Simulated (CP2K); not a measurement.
# F 1s spectrum of trifluoroethanol

Trifluoroethanol (C₂H₃F₃O) as a free molecule: its F 1s excitations, computed by linear-response time-dependent DFT in CP2K (PBE with 45 % exact exchange, aug-cc-pVDZ basis) at a relaxed geometry; the core level is corrected by the GW2X method. Each line is drawn as a Gaussian of 0.4 eV full width. The dashed line marks the ionisation threshold.

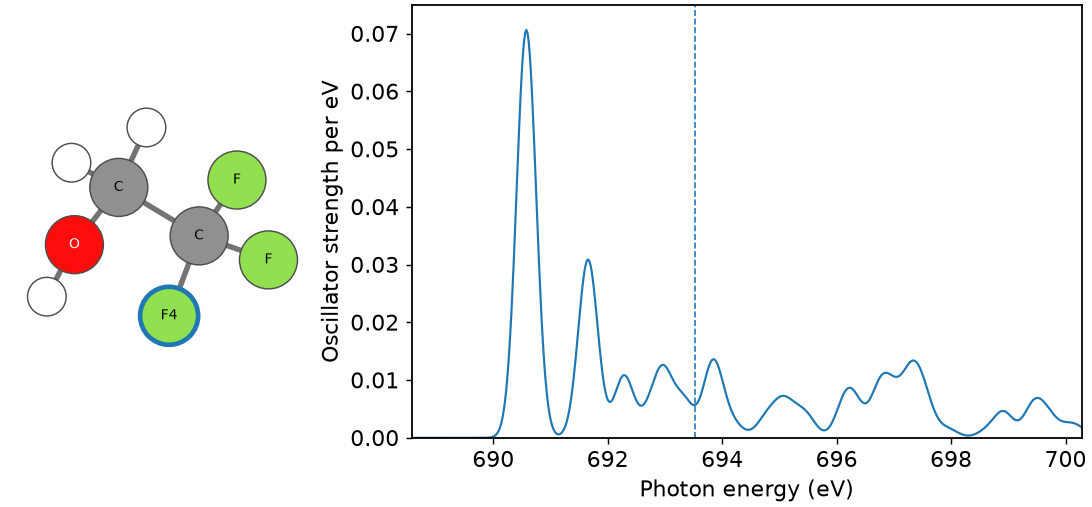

The first maximum lies at 690.6 eV, 2.9 eV below the threshold at 693.5 eV. F4 stands for three atoms with the same bonds; the curves are for one atom. Vibrations and relativity are left out; lines and thresholds can be off by up to about 3 eV. Lines above the threshold stand for a continuum and depend on the basis set.

Run time: 16 s on 2 threads of Arm Neoverse V2, shared host (CP2K, core-level spectrum, PBEh(45%), all-electron, C2H3F3O, 9 atoms, basis aug-cc-pVDZ).
